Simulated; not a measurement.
**AlClH: test of scalar relativity from a Python script**

A script is to give a test of scalar relativity; the system is AlClH.

Computed with the Python package of the program. The levels of theory stand in the script.

### 1 Starting point

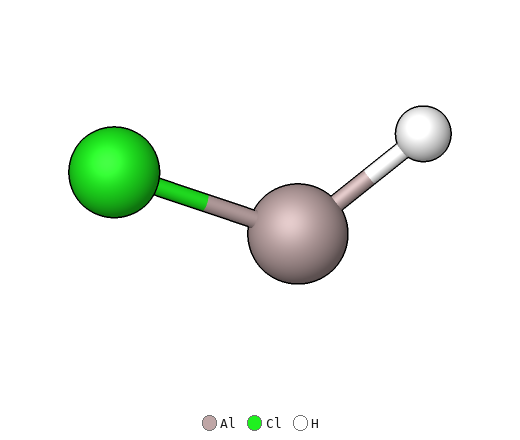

The starting structure, viewed from a chosen angle; aluminium light grey, chlorine green, hydrogen white.

No structure file is read: the coordinates are typed or built in the script.

### 2 Script

alclh_x2c.py reads:

```python
# -*- coding: utf-8 -*-
"""AlClH with and without the spin-free two-component Hamiltonian."""

import dft
from ase import Atoms
import numpy as np

atoms = Atoms(["Al", "Cl", "H"], positions=[
    [-0.1866, -0.6402, -0.18],
    [1.556, 0.1363, 0.8691],
    [-1.3803, 0.439, -0.7024],
])
molecule = dft.Crystal.molecule_from_ase(atoms)

calc = (
    molecule.calculation()
    .functional("hf")
    .spin("collinear", total=1)
    .forces()
)
# a set contracted for a scalar-relativistic Hamiltonian goes with the relativistic run
sets = {"none": "cc-pVTZ", "scalar": "cc-pVTZ-DK"}
found = {kind: calc.basis(gaussian=basis).pseudopotentials(relativity=kind).run(threads=1).report for kind, basis in sets.items()}
for kind, each in found.items():
    dipole = 4.803205 * np.linalg.norm(each["charge_distribution"]["dipole_moment_e_ang"])
    print(f"{kind:7s} E = {each['free_energy_ev']:.4f} eV  dipole {dipole:.3f} D  largest force component {np.abs(each['forces_ev_ang']).max():.4f} eV/A")
print(f"relativity lowers the total energy by {found['none']['free_energy_ev'] - found['scalar']['free_energy_ev']:.3f} eV")
```

### 3 The input behind the calls

The package turns the script's settings into the engine's input (first run):

```yaml
crystal:
  periodic: [false, false, false]
  atoms:
    - { symbol: Al, position_ang: [-0.1866, -0.6402, -0.18] }
    - { symbol: Cl, position_ang: [1.556, 0.1363, 0.8691] }
    - { symbol: H, position_ang: [-1.3803, 0.439, -0.7024] }
basis:
  gaussian:
    orbitals: cc-pVTZ
hamiltonian:
  xc: hf
  pseudopotentials:
    relativity: none
magnetization:
  spin_polarized: true
  initial_magnetization: 1.0
output:
  forces: true
```

### 4 The run

Run with:

```console
> python alclh_x2c.py
```

Standard output:

```text
none    E = -19104.0932 eV  dipole 1.925 D  largest force component 0.8500 eV/A
scalar  E = -19154.2594 eV  dipole 1.927 D  largest force component 0.8527 eV/A
relativity lowers the total energy by 50.166 eV
```

Wall time 1.7 s (1 thread of Arm Neoverse V2, shared host); peak memory 0.19 GiB.

### 5 Inputs of later runs

The engine's inputs for the other runs:

Run 2, against run 1:

```diff
@@ -9 +9 @@
-    orbitals: cc-pVTZ
+    orbitals: cc-pVTZ-DK
@@ -13 +13 @@
-    relativity: none
+    relativity: scalar
```

### 6 The engine's runs

From the records of these 2 runs:

| run | basis | relativity | energy (eV) | <S²> | SCF cycles | CPU time (s) |
| --- | --- | --- | --- | --- | --- | --- |
| 1 | cc-pVTZ | none | -19104.0932 | 0.76 | 12 | 0.63 |
| 2 | cc-pVTZ-DK | scalar | -19154.2594 | 0.76 | 12 | 0.69 |

### 7 Outcome

| quantity | value |
| --- | --- |
| relativistic lowering of the total energy | 50.166 eV |
| runs compared | 2 |

In words: The total moves by -50.2 eV, nearly all in the cores, and the dipole from 1.93 to 1.93 D. What to keep in mind:
- The geometry is a force-field or estimated start, not a minimum of this method. The basis set changes with the Hamiltonian (a set recontracted for scalar relativity), and most of the change in the total lies in the cores.
- The species is open-shell (spin multiplicity 2).
